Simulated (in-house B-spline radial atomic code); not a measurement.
A free No atom in the configuration [Rn] 5f14 7s2. Level of theory: scalar-relativistic (spin-free one-electron X2C) PBEsol, spin-polarised, spherical fractional occupations, Fermi nucleus, basis-set limit. Computed with an in-house B-spline radial code. Radial functions and radii carry no picture-change correction.

```
Z = 102
electrons = 102.0
configuration = [Rn] 5f14 7s2
hamiltonian = x2c
method = pbesol
spin_polarised = True
nucleus = fermi
rms_radius = 5.8989240695087215
mass_number = 259
atomic_mass = 259.100998364
speed_of_light = 137.035999084
```

The run was one of a batch (task.json lists them), launched with:
```bash
python run_scf.py task.json out
```

Wanted: the radial probability densities P² of 5f and 7s.

5f: outer maximum at 0.786 bohr, ⟨r⟩ = 1.06 bohr, 1 node, eigenvalue −5.70 eV; 7s: outer maximum at 3.13 bohr, ⟨r⟩ = 3.77 bohr, 6 nodes, eigenvalue −4.12 eV.

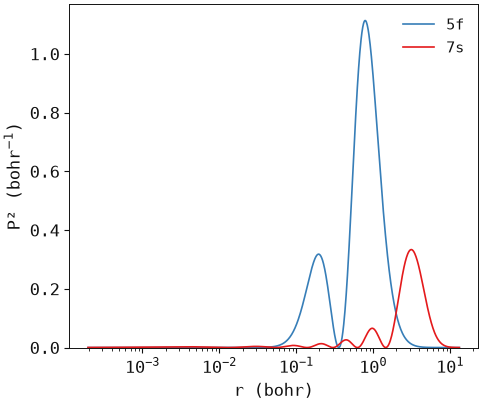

Cost: the calculation behind this took 0.23 s of wall time on one thread (processor not recorded).
